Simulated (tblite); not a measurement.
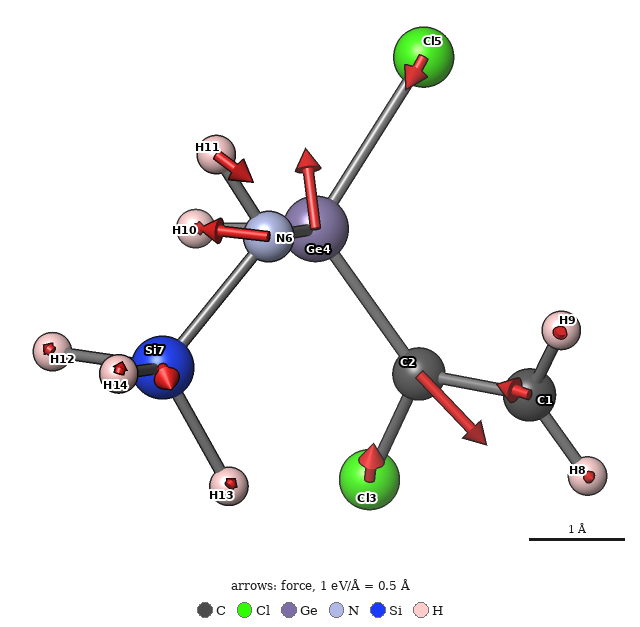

Starting geometry of C2H7Cl2GeNSi (charge +1, multiplicity 2) with the computed forces as red arrows. A ball-and-stick model, seen at a tilt.

Level of theory: GFN2-xTB geometry optimisation, gas phase in tblite 0.8.0. 

Q: Is this structure relaxed? If not, where do the atoms go?

A: It isn't relaxed: the largest force vector, on C2, is 2.09 eV/Å. The final displacements have little in common with the starting forces (cosine between the two patterns 0.21). The largest moves after the best rigid fit, 1.35 Å, are those of H11 and H14. Largest moves by element: H 1.35 Å, Cl 0.52 Å, C 0.47 Å, N 0.44 Å, Si 0.42 Å, Ge 0.07 Å. Some distances before and after: C2–Ge4 1.925 → 2.081 Å, Ge4–Cl5 2.163 → 2.072 Å, C2–Cl3 1.747 → 1.680 Å, Ge4–N6 1.874 → 1.819 Å. Among the angles between lasting bonds that change: Ge4–N6–Si7 107.3° → 131.6°, Cl3–C2–Ge4 119.9° → 108.9°, C1–C2–Cl3 119.5° → 129.3°. Among other motions, groups turn about C2–Ge4 by about 30°. Over 151 geometry steps the energy falls by 21.3 kcal/mol. The run took 1.4 s on 1 thread of Arm Neoverse V2 (shared host).
